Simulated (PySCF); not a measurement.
**C₃H₉F₃GaN (SMILES C[N](C)(C)->[Ga]([F])([F])[F]): density, localisation and related maps**

```xyz
17

Ga   -0.0260    0.0343   -1.8604
N     0.0038   -0.0038    0.1776
C     0.6676    1.2260    0.6341
C    -1.3949   -0.0577    0.6285
C     0.7475   -1.2025    0.5923
H     0.7001    1.2653    1.7358
H     0.1179    2.0925    0.2433
H     1.6892    1.2497    0.2317
H    -1.9239    0.8281    0.2522
H    -1.8694   -0.9538    0.2071
H    -1.4486   -0.0851    1.7297
H     0.2447   -2.0903    0.1862
H     1.7624   -1.1535    0.1762
H     0.7942   -1.2699    1.6921
F     1.6965    0.0318   -2.2222
F    -0.8871    1.5436   -2.1462
F    -0.9025   -1.4554   -2.1977
```

Geometry: PBE0-D3(BJ)/def2-SVP.

Method: PBE0/def2-SVPD, SCF density, gas phase (PySCF).

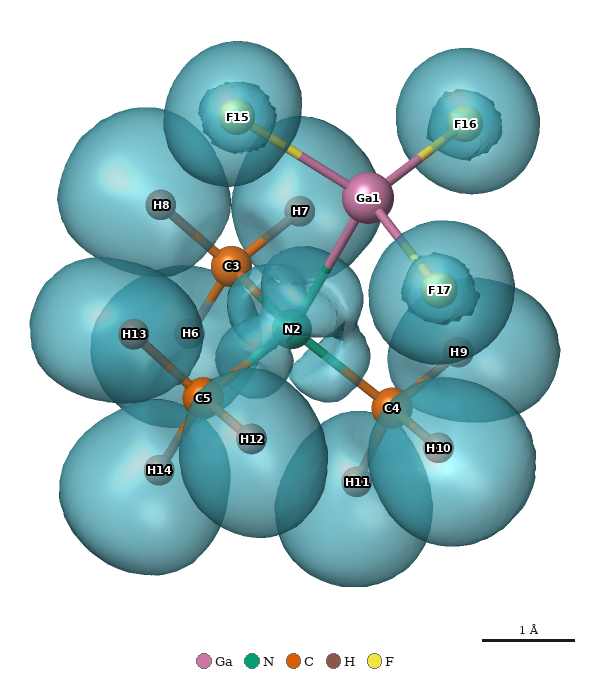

Figure 1. Isosurface of the ELF at 0.75 (cyan), seen at an oblique angle. Only the valence region is drawn (cores and ρ < 0.01 e/Å³ removed).

> What do the ELF domains correspond to?

The surface consists of nine regions around hydrogen nuclei, one region on N in which the atom's valence shell and bonds are merged and three regions wrapped around F (the valence shell of each).


C–N (1.47 Å): the ELF peaks at about 0.95 between the atoms; localised, covalent bonding. Ga–F (1.76 Å): the ELF peaks at about 0.85 in the valence shell of F, 0.6 Å from its nucleus, and is about 0.15 at the midpoint.

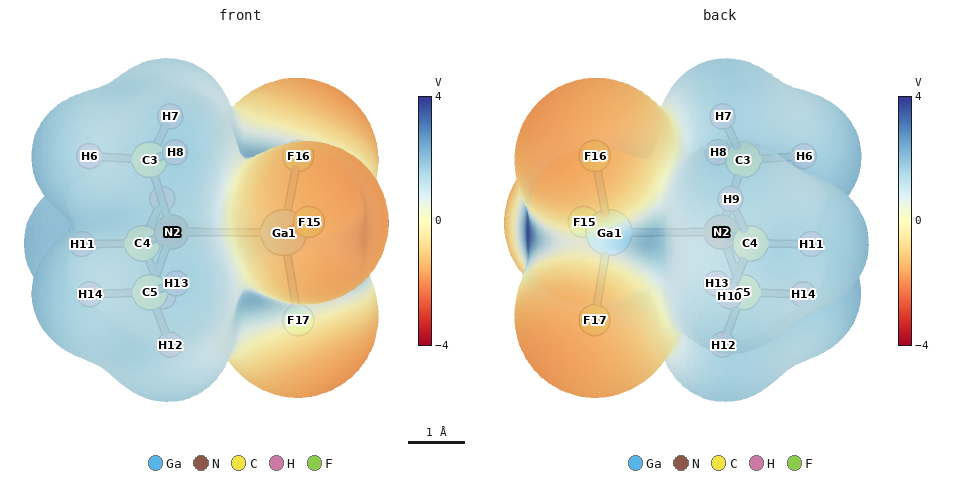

Figure 2. The electrostatic potential painted on the density surface at 0.004 e/bohr³, seen from the front and from behind; red is negative and blue positive.

> Which sites attract a positive test charge, and which a negative one?

A positive charge is drawn to the negative regions and a negative charge to the positive ones. The most negative region (about −1.8 V, or −42 kcal/mol for a unit charge) lies over F15, F16 and F17, the most positive (about +3.4 V, or +78 kcal/mol for a unit charge) over Ga1.

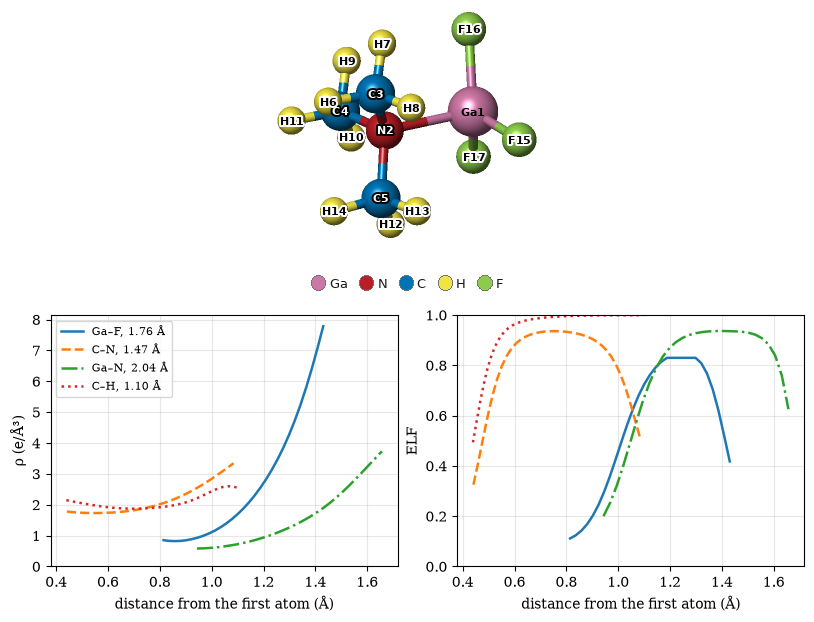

Figure 3. Total electron density and electron localisation function along straight lines between neighbouring atoms. The curves leave out the atomic cores. The structure is drawn too.

> What can be read from the curves?

Ga–F (1.76 Å): the density is about 0.83 e/Å³ at the midpoint; the ELF peaks at about 0.85 in the valence shell of F, 0.6 Å from its nucleus, and is about 0.15 at the midpoint.
C–N (1.47 Å): the density is about 1.9 e/Å³ at the midpoint; the ELF peaks at about 0.95 between the atoms: localised, covalent bonding.
Ga–N (2.04 Å): ρ is about 0.62 e/Å³ halfway; the ELF peaks at about 0.95 in the valence shell of N, 0.6 Å from its nucleus, and is about 0.40 at the midpoint.
C–H (1.10 Å): ρ at the midpoint is about 2 e/Å³; the ELF climbs to about 1 towards the hydrogen, as it does in any bond to H (a covalent bond by its length).

The TDDFT PBE0/def2-SVPD run behind this (17 atoms in its input) took 66 s on one thread of AMD EPYC 9R45, with a peak memory of 1.2 GiB. The host was shared with other jobs, which can slow a run.
